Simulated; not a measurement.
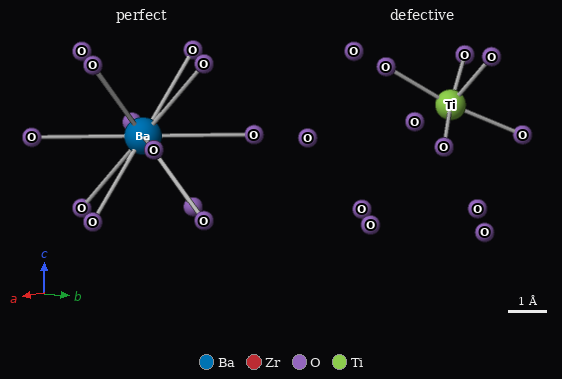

Left: perfect BaZrO$_{3}$. Right: the same region with one point defect, after relaxing the atoms in a supercell of 40 sites. A ball-and-stick model of the atoms within 3.3 Å of one point, seen from a free direction.

The calculation used an electronic-structure code, DFT, PBEsol, PAW, plane waves. Settings: plane-wave cutoff 420 eV; k-point mesh 1 × 1 × 1; mesh shifted by (0.25, 0.25, 0.25); collinear spin. Fermi-Dirac smearing of 0.01 eV. The axes drawn are those of the host's conventional cell.

Which defect is it?

A barium atom is replaced by titanium.

The charge state of the cell is 0.

How does the lattice respond?

In the host the Ba atom has 12 O at 2.96 Å; the Ti atom ends with 5 O at 1.97 to 2.18 Å. Of the host's atoms, an oxygen atom moves furthest from its site, by 0.49 Å. The Ti atom itself moves 1.28 Å from where it was put. The cell's net moment is 2.00 μB.

Limits of the set-up: the periodic images lie only 8.4 Å apart, so the values are limited by the cell's size.

A run of the PBEsol relaxation behind this (40 atoms in its input) took 18 s (wall time) on one NVIDIA GB200 GPU, with 8 threads of Arm Neoverse V2. The machine was shared, and the program was a development build.
